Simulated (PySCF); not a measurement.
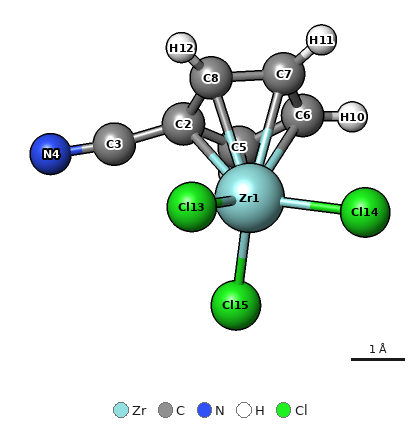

Fig. 1: The structure as given in the input (ball-and-stick view, seen at a tilt; atoms are numbered from 1 in the order of the input). Sticks mark near contacts.

## Run report: C6H4Cl3NZr, geometry relaxation

System: C6H4Cl3NZr (Zr(C5H4CN)Cl3), SMILES N#C[c-]12->[Zr+]345([Cl])([Cl])([Cl])<-[cH]([cH]->3[cH]->41)[cH]->52.
Method: PBE0-D3(BJ)/def2-SVP geometry optimisation, gas phase (PySCF 2.14.0).

It belongs to a series of runs on one base structure; here: ring: Cp to C5H4CN.

Output:
```
step   0  E = -1712.24957969  max force = 0.126597
step   1  E = -1712.28855350  max force = 0.026303
step   2  E = -1712.29268116  max force = 0.013283
step   3  E = -1712.29647769  max force = 0.009452
step   4  E = -1712.29711569  max force = 0.004626
step   5  E = -1712.29757161  max force = 0.004372
step   6  E = -1712.29773562  max force = 0.003067
step   7  E = -1712.29779885  max force = 0.000883
step   8  E = -1712.29781397  max force = 0.000770
step   9  E = -1712.29782514  max force = 0.000645
step  10  E = -1712.29782808  max force = 0.000253
optimisation converged
```

Trajectory as extended XYZ (Å, eV, eV/Å), 11 frames, from step=0 to step=10:
```
15
Properties=species:S:1:pos:R:3:forces:R:3 step=0 energy=-46592.68428
Zr   -0.0528    0.1058   -1.3653   -3.3608   1.6637  -0.8784
C     0.4822   -0.7807    0.7256   -0.0549   1.8300   0.5426
C     1.2126   -1.9537    0.6717    5.9133  -6.5099   0.4415
N     2.0003   -2.9011    0.6995   -4.6984   5.2621  -0.3012
C    -0.9394   -0.7175    0.7134    0.1373   2.3672   1.3060
C    -1.3020    0.6794    0.7516    2.0321  -1.4379   0.4746
C    -0.0719    1.4390    0.7653   -1.0246  -0.4771   0.6115
C     1.0521    0.5891    0.7362   -2.7149  -1.6784   0.6907
H    -1.6043   -1.5311    0.9044   -0.4754  -0.7540  -0.3932
H    -2.3048    1.0443    0.9049   -0.3421   0.3268  -0.3422
H    -0.0811    2.5130    0.9108    0.2409   0.2849  -0.3552
H     2.0683    0.8484    0.8791    1.1667   0.2124  -0.1968
Cl    1.8220    0.2480   -2.4407    3.5967   0.2268  -1.6301
Cl   -1.1909    1.9405   -2.3852    0.1456  -0.1359   0.3319
Cl   -1.1229   -1.5995   -2.4274   -0.5616  -1.1809  -0.3018
15
Properties=species:S:1:pos:R:3:forces:R:3 step=1 energy=-46593.74481
Zr   -0.0670    0.1228   -1.4233   -0.4111   0.5201  -1.3526
C     0.4745   -0.7817    0.7629    0.0291   0.3922   0.0008
C     1.2651   -1.9591    0.7224   -0.2542   0.7543   0.2375
N     1.9914   -2.8531    0.7287    0.4722  -0.8756  -0.0810
C    -0.9462   -0.6997    0.7495   -0.0753  -0.0762   0.6183
C    -1.2902    0.6656    0.7685   -0.0723  -0.2216   0.3145
C    -0.1033    1.4390    0.7944   -0.3793  -0.0501   0.1488
C     0.9901    0.5615    0.7775    0.2763  -0.4040   0.4580
H    -1.6264   -1.5380    0.8981   -0.0061  -0.0268  -0.4161
H    -2.3046    1.0436    0.8834   -0.0314   0.0886  -0.3145
H    -0.0956    2.5238    0.9057    0.2023  -0.0354  -0.2790
H     2.0401    0.8186    0.9080    0.0295   0.0157  -0.3082
Cl    2.0014    0.2889   -2.5462   -0.0838  -0.0359   0.3674
Cl   -1.1992    1.9596   -2.3809    0.1219  -0.1467   0.2100
Cl   -1.1628   -1.6681   -2.5045    0.1821   0.1015   0.3962
15
Properties=species:S:1:pos:R:3:forces:R:3 step=2 energy=-46593.85713
Zr   -0.0631    0.1371   -1.4292   -0.0953   0.3555  -0.6831
C     0.4765   -0.7707    0.7847    0.0180  -0.1851  -0.0832
C     1.2722   -1.9537    0.7573   -0.0514   0.3212   0.1605
N     1.9709   -2.8764    0.7531    0.0491  -0.2522  -0.0417
C    -0.9493   -0.7037    0.7553    0.0465  -0.1859   0.4114
C    -1.3070    0.6561    0.7580    0.0632  -0.0895   0.2011
C    -0.1199    1.4325    0.7871   -0.1747   0.0450   0.0773
C     0.9865    0.5637    0.7929    0.1096  -0.0855   0.3337
H    -1.6245   -1.5546    0.8500    0.0398   0.0120  -0.2832
H    -2.3267    1.0362    0.8191    0.0334   0.0449  -0.2266
H    -0.1010    2.5195    0.8554    0.1198   0.0044  -0.1949
H     2.0404    0.8278    0.8907   -0.0812   0.0190  -0.2090
Cl    2.0343    0.3192   -2.4954   -0.0970  -0.0630   0.3114
Cl   -1.1900    1.9602   -2.3606   -0.0443   0.1009   0.0071
Cl   -1.1320   -1.6694   -2.4744    0.0645  -0.0418   0.2190
15
Properties=species:S:1:pos:R:3:forces:R:3 step=3 energy=-46593.96044
Zr   -0.0426    0.1674   -1.4322   -0.0302   0.3799   0.1721
C     0.4685   -0.7659    0.8293    0.0722  -0.4860  -0.1416
C     1.2630   -1.9556    0.8326   -0.1041   0.0831   0.0116
N     1.8970   -2.9268    0.8151   -0.0480   0.0964   0.0346
C    -0.9577   -0.7201    0.7593    0.1410   0.1136   0.0189
C    -1.3244    0.6395    0.7248   -0.0403   0.0833  -0.0749
C    -0.1474    1.4345    0.7670    0.1679  -0.2759   0.0029
C     0.9639    0.5656    0.8359    0.0494   0.2490   0.0049
H    -1.6189   -1.5849    0.7355    0.0028   0.0250  -0.0051
H    -2.3404    1.0280    0.6632   -0.0193  -0.0373  -0.0389
H    -0.0979    2.5218    0.7401   -0.0610   0.0126  -0.0132
H     2.0162    0.8445    0.8760   -0.0359   0.0064   0.0081
Cl    2.1164    0.3587   -2.3402   -0.0016  -0.1122   0.1494
Cl   -1.1674    2.0013   -2.3526   -0.0225   0.0487  -0.0818
Cl   -1.0610   -1.6842   -2.4099   -0.0705  -0.1866  -0.0468
15
Properties=species:S:1:pos:R:3:forces:R:3 step=4 energy=-46593.97780
Zr   -0.0248    0.1764   -1.4287   -0.1469   0.2379   0.1613
C     0.4527   -0.7702    0.8401    0.0547  -0.1931  -0.1011
C     1.2367   -1.9624    0.8617   -0.0960  -0.0451  -0.0119
N     1.8548   -2.9438    0.8550   -0.0187   0.1015   0.0431
C    -0.9712   -0.7073    0.7502    0.0416  -0.0439  -0.0778
C    -1.3347    0.6516    0.6962    0.1294   0.0226  -0.0749
C    -0.1480    1.4300    0.7576    0.1890   0.0117  -0.0154
C     0.9591    0.5604    0.8524   -0.0968   0.1059  -0.0597
H    -1.6357   -1.5672    0.6961   -0.0166  -0.0098   0.0435
H    -2.3449    1.0473    0.5929   -0.0012  -0.0418   0.0119
H    -0.0868    2.5160    0.7103   -0.0636   0.0337   0.0202
H     2.0117    0.8361    0.8898   -0.0170   0.0109   0.0545
Cl    2.1628    0.3277   -2.2580    0.0345  -0.1063   0.0834
Cl   -1.1211    2.0213   -2.3737    0.0205  -0.0191  -0.0534
Cl   -1.0434   -1.6919   -2.3980   -0.0129  -0.0650  -0.0238
15
Properties=species:S:1:pos:R:3:forces:R:3 step=5 energy=-46593.99020
Zr    0.0037    0.1819   -1.4245   -0.2248   0.0021   0.0553
C     0.4181   -0.7753    0.8493    0.0692   0.1841  -0.0137
C     1.1771   -1.9759    0.9056    0.0290  -0.1873  -0.0108
N     1.7820   -2.9651    0.9317   -0.0163   0.0870   0.0391
C    -0.9994   -0.6844    0.7269    0.0055  -0.0412  -0.1215
C    -1.3340    0.6805    0.6481    0.0261   0.0086  -0.0455
C    -0.1365    1.4399    0.7390    0.0633   0.0722  -0.0145
C     0.9477    0.5523    0.8710   -0.0470  -0.0991  -0.0752
H    -1.6770   -1.5321    0.6486   -0.0229   0.0006   0.0657
H    -2.3337    1.0876    0.5010   -0.0151  -0.0093   0.0431
H    -0.0599    2.5250    0.6758   -0.0361  -0.0002   0.0427
H     2.0028    0.8119    0.9243    0.0183  -0.0062   0.0782
Cl    2.2281    0.2398   -2.1420    0.0938  -0.0477  -0.0300
Cl   -1.0260    2.0362   -2.4242    0.0056  -0.0231  -0.0157
Cl   -1.0257   -1.6984   -2.3865    0.0514   0.0593   0.0029
15
Properties=species:S:1:pos:R:3:forces:R:3 step=6 energy=-46593.99466
Zr    0.0028    0.1815   -1.4278   -0.1577   0.0213  -0.0350
C     0.4142   -0.7763    0.8422    0.0361   0.1343   0.0006
C     1.1674   -1.9806    0.9085    0.0100  -0.0688   0.0057
N     1.7778   -2.9646    0.9541    0.0139  -0.0066   0.0237
C    -1.0025   -0.6780    0.7182   -0.0089  -0.0523  -0.0681
C    -1.3305    0.6887    0.6425    0.0250  -0.0227  -0.0012
C    -0.1290    1.4416    0.7379   -0.0026   0.0746  -0.0133
C     0.9500    0.5479    0.8671   -0.0062  -0.0769  -0.0311
H    -1.6867   -1.5217    0.6537   -0.0129   0.0013   0.0285
H    -2.3311    1.0977    0.5070    0.0023   0.0063   0.0186
H    -0.0544    2.5274    0.6877    0.0004  -0.0018   0.0188
H     2.0062    0.8001    0.9360    0.0083  -0.0004   0.0406
Cl    2.2301    0.2141   -2.1484    0.0437  -0.0311  -0.0075
Cl   -1.0157    2.0368   -2.4379    0.0033  -0.0248   0.0067
Cl   -1.0315   -1.6909   -2.3967    0.0455   0.0475   0.0129
15
Properties=species:S:1:pos:R:3:forces:R:3 step=7 energy=-46593.99639
Zr   -0.0028    0.1859   -1.4346   -0.0454   0.0394  -0.0427
C     0.4132   -0.7773    0.8335    0.0159  -0.0064   0.0044
C     1.1609   -1.9863    0.9140    0.0108   0.0159   0.0146
N     1.7734   -2.9675    0.9840   -0.0010  -0.0170   0.0045
C    -1.0034   -0.6759    0.7081    0.0132  -0.0033  -0.0106
C    -1.3248    0.6932    0.6395   -0.0147  -0.0117   0.0151
C    -0.1215    1.4434    0.7367   -0.0340  -0.0061  -0.0034
C     0.9532    0.5430    0.8616    0.0349  -0.0104   0.0051
H    -1.6931   -1.5160    0.6546   -0.0004   0.0036   0.0005
H    -2.3258    1.1052    0.5163    0.0037   0.0125  -0.0043
H    -0.0472    2.5297    0.6992    0.0178  -0.0040  -0.0006
H     2.0102    0.7892    0.9446   -0.0015   0.0005   0.0049
Cl    2.2275    0.1944   -2.1582   -0.0064  -0.0096   0.0099
Cl   -1.0162    2.0411   -2.4460   -0.0062  -0.0021   0.0030
Cl   -1.0363   -1.6782   -2.4092    0.0133  -0.0015  -0.0005
15
Properties=species:S:1:pos:R:3:forces:R:3 step=8 energy=-46593.99680
Zr   -0.0073    0.1901   -1.4381   -0.0167   0.0350  -0.0172
C     0.4151   -0.7782    0.8305    0.0061  -0.0396   0.0001
C     1.1618   -1.9880    0.9170   -0.0013   0.0319   0.0107
N     1.7721   -2.9698    0.9956    0.0007  -0.0167  -0.0004
C    -1.0017   -0.6766    0.7053    0.0101   0.0012  -0.0002
C    -1.3235    0.6927    0.6398   -0.0020  -0.0084   0.0120
C    -0.1196    1.4423    0.7367   -0.0170  -0.0107  -0.0005
C     0.9554    0.5412    0.8594    0.0180   0.0121   0.0060
H    -1.6921   -1.5162    0.6530    0.0020   0.0002  -0.0018
H    -2.3241    1.1062    0.5193    0.0037   0.0063  -0.0060
H    -0.0440    2.5284    0.7020    0.0137  -0.0005  -0.0031
H     2.0124    0.7869    0.9446   -0.0032   0.0018  -0.0017
Cl    2.2236    0.1926   -2.1611   -0.0126  -0.0019   0.0077
Cl   -1.0230    2.0457   -2.4459   -0.0039   0.0009  -0.0014
Cl   -1.0378   -1.6734   -2.4142    0.0026  -0.0114  -0.0042
15
Properties=species:S:1:pos:R:3:forces:R:3 step=9 energy=-46593.99710
Zr   -0.0149    0.1962   -1.4413   -0.0034   0.0156   0.0118
C     0.4196   -0.7797    0.8271    0.0031  -0.0331  -0.0056
C     1.1661   -1.9892    0.9180    0.0006   0.0100   0.0046
N     1.7732   -2.9727    1.0029   -0.0050   0.0046  -0.0046
C    -0.9976   -0.6795    0.7042    0.0034   0.0088   0.0055
C    -1.3214    0.6898    0.6431    0.0033   0.0000   0.0018
C    -0.1180    1.4403    0.7378    0.0075  -0.0130   0.0029
C     0.9586    0.5400    0.8565   -0.0040   0.0124   0.0013
H    -1.6874   -1.5196    0.6522    0.0026  -0.0014  -0.0004
H    -2.3221    1.1042    0.5254    0.0006  -0.0027  -0.0039
H    -0.0411    2.5264    0.7051    0.0020   0.0004  -0.0029
H     2.0153    0.7869    0.9408   -0.0012   0.0015  -0.0041
Cl    2.2148    0.1977   -2.1666   -0.0085   0.0031   0.0022
Cl   -1.0370    2.0518   -2.4421    0.0018   0.0018  -0.0071
Cl   -1.0409   -1.6688   -2.4190   -0.0029  -0.0080  -0.0016
15
Properties=species:S:1:pos:R:3:forces:R:3 step=10 energy=-46593.99718
Zr   -0.0191    0.1984   -1.4414   -0.0064   0.0073   0.0130
C     0.4222   -0.7805    0.8258    0.0008  -0.0112  -0.0053
C     1.1695   -1.9892    0.9158   -0.0030   0.0034   0.0007
N     1.7758   -2.9733    0.9999    0.0010   0.0010  -0.0032
C    -0.9952   -0.6809    0.7057   -0.0016   0.0031   0.0041
C    -1.3204    0.6882    0.6461    0.0056   0.0013  -0.0002
C    -0.1173    1.4392    0.7389    0.0114  -0.0055   0.0028
C     0.9603    0.5398    0.8549   -0.0061   0.0048  -0.0005
H    -1.6843   -1.5216    0.6542    0.0014  -0.0012   0.0006
H    -2.3214    1.1021    0.5298   -0.0006  -0.0043  -0.0012
H    -0.0403    2.5254    0.7062   -0.0021   0.0007  -0.0018
H     2.0168    0.7877    0.9369    0.0004   0.0011  -0.0029
Cl    2.2090    0.2022   -2.1702   -0.0023   0.0023   0.0004
Cl   -1.0442    2.0540   -2.4396    0.0039   0.0007  -0.0069
Cl   -1.0441   -1.6677   -2.4188   -0.0023  -0.0036   0.0005
```

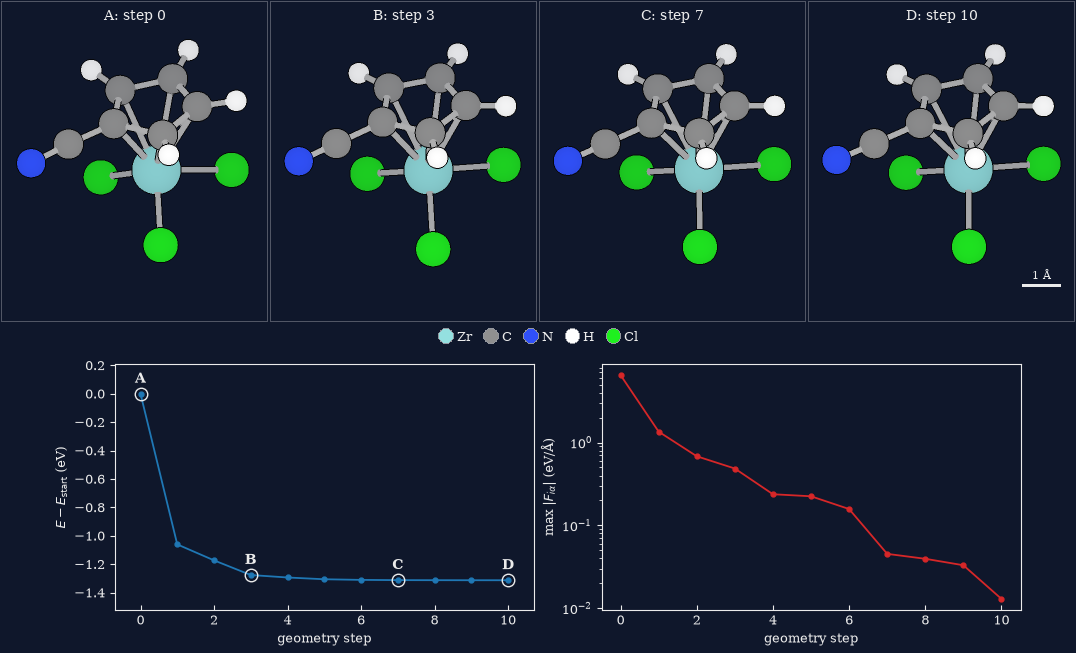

Fig. 2: Frames of the relaxation (ball-and-stick view, seen at a tilt) above the curves, on which the letters mark them (steps are counted from 0).

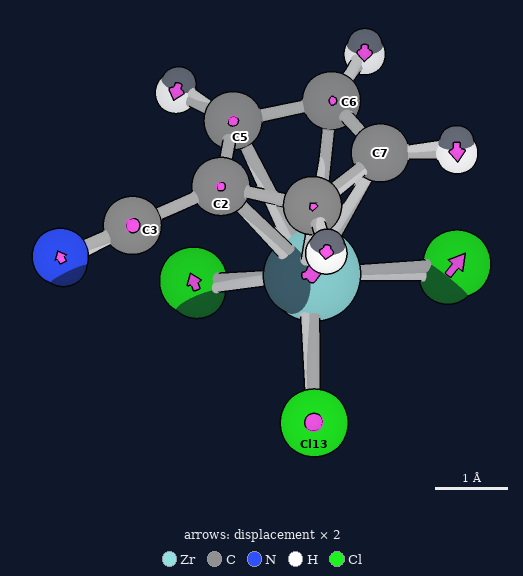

Fig. 3: Start (faint) and end (solid) with the displacements as pink arrows, magnified 2 times (ball-and-stick view, seen at a tilt). The two geometries are laid on each other by the best rigid fit. The largest move after the best rigid fit is that of Cl14, 0.21 Å. By element the largest moves are Cl 0.21 Å, Zr 0.17 Å, H 0.15 Å, C 0.12 Å, N 0.10 Å. Distances before and after: Zr1–Cl13 2.166 → 2.344 Å, Zr1–C2 2.333 → 2.509 Å, Zr1–C5 2.405 → 2.517 Å, Zr1–C8 2.423 → 2.520 Å. Among the angles that change: Zr1–C6–H10 131.0° → 117.5°, Zr1–C7–H11 129.8° → 117.6°, Zr1–C8–H12 127.1° → 118.5°. Over 10 geometry steps the energy falls by 1.313 eV. The largest force component goes from 6.5 to 0.013 eV/Å. (Atoms are counted from 1 in the order of the input.)

The run was set up as follows.

Input file:
```
{"job": {"xc": "PBE0", "basis": "def2-SVP", "d3": "d3bj", "grid": 1, "maxiter": 30, "shake": 0.03, "kind": "geom"}, "charge": 0, "multiplicity": 1}
Zr    -0.052810     0.105850    -1.365260
C      0.482230    -0.780730     0.725570
C      1.212560    -1.953700     0.671730
N      2.000280    -2.901080     0.699460
C     -0.939410    -0.717520     0.713380
C     -1.302050     0.679400     0.751600
C     -0.071870     1.438990     0.765300
C      1.052090     0.589060     0.736210
H     -1.604310    -1.531060     0.904410
H     -2.304840     1.044340     0.904910
H     -0.081120     2.512970     0.910760
H      2.068290     0.848390     0.879140
Cl     1.822000     0.247960    -2.440680
Cl    -1.190860     1.940500    -2.385160
Cl    -1.122940    -1.599520    -2.427380
```

The first line tells a small driver script what to run in PySCF; the rest is the geometry in Å.

Launched with:
```bash
OMP_NUM_THREADS=1 python <driver script> task.json out
```

Key numbers:

```json
{"quantity": "outcome", "value": "converged"}
{"quantity": "total energy", "value": "−1712.297828 hartree"}
{"quantity": "dipole moment", "value": "5.05 D"}
{"quantity": "point group", "value": "C1"}
{"quantity": "hardware", "value": "1 CPU thread, shared host"}
{"quantity": "wall time", "value": "5.3 min"}
{"quantity": "peak memory", "value": "1.2 GiB"}
```

Hardware: one thread of Intel Xeon Platinum 8375C. The machine was shared with other jobs.
